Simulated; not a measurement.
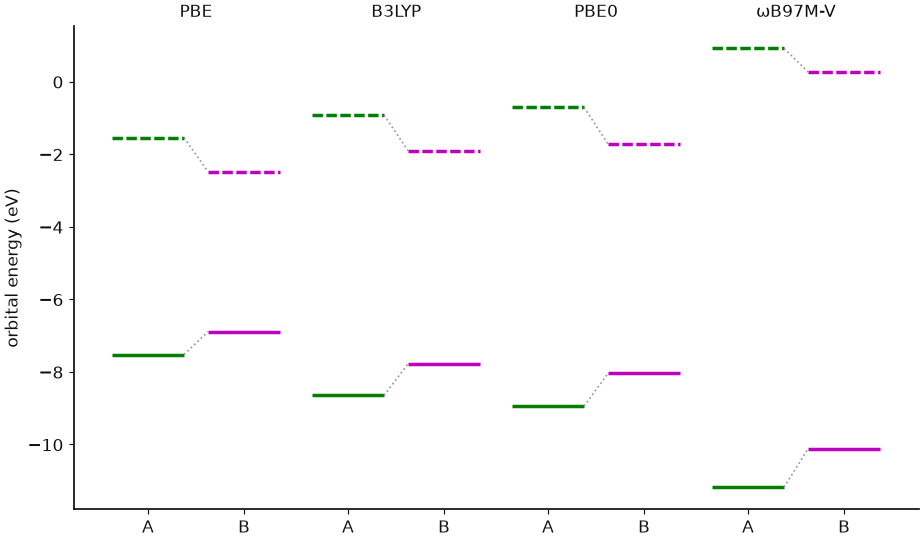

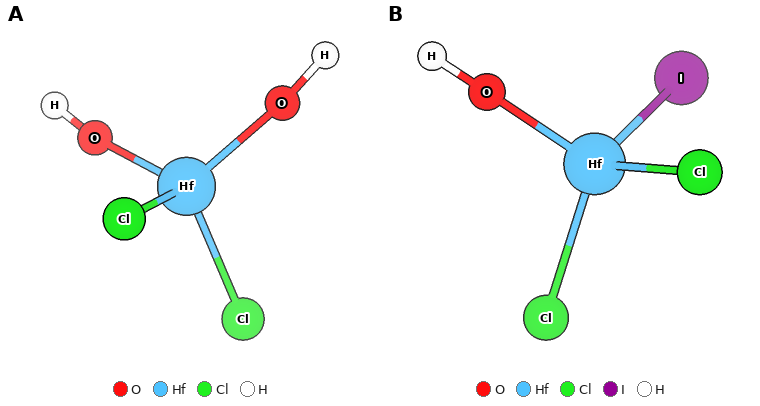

One change: A, HfH₂O₂Cl₂ (SMILES [OH][Hf]([OH])([Cl])[Cl]), becomes B, HfHOICl₂ (SMILES [OH][Hf]([Cl])([Cl])[I]). OH on Hf is replaced by I. HOMO (solid) and LUMO (dashed) computed in def2-TZVPP at PBE0-D4/def2-TZVP geometries, both minima by their frequencies, gas phase. Empty levels above zero depend strongly on the basis.

Question: What does the change do to HOMO and LUMO?

Answer: PBE: the HOMO rises by 0.63 eV, the LUMO falls by 0.94 eV, and the separation goes from 5.97 to 4.41 eV. B3LYP: the HOMO rises by 0.87 eV, the LUMO falls by 0.98 eV, and the separation goes from 7.73 to 5.87 eV. PBE0: the HOMO rises by 0.90 eV, the LUMO falls by 1.02 eV, and the separation goes from 8.24 to 6.32 eV. ωB97M-V: the HOMO rises by 1.06 eV, the LUMO falls by 0.65 eV, and the separation goes from 12.10 to 10.38 eV.

Question: Do the functionals agree on the effect?

Answer: They agree on the direction for both levels; the HOMO shift lies between 0.63 and 1.06 eV and the LUMO shift between −1.02 and −0.65 eV, while the separations themselves differ by up to 6.1 eV between functionals.

Caveats: core potentials past krypton; spin-orbit coupling is left out, and with I and Hf it can shift these values.
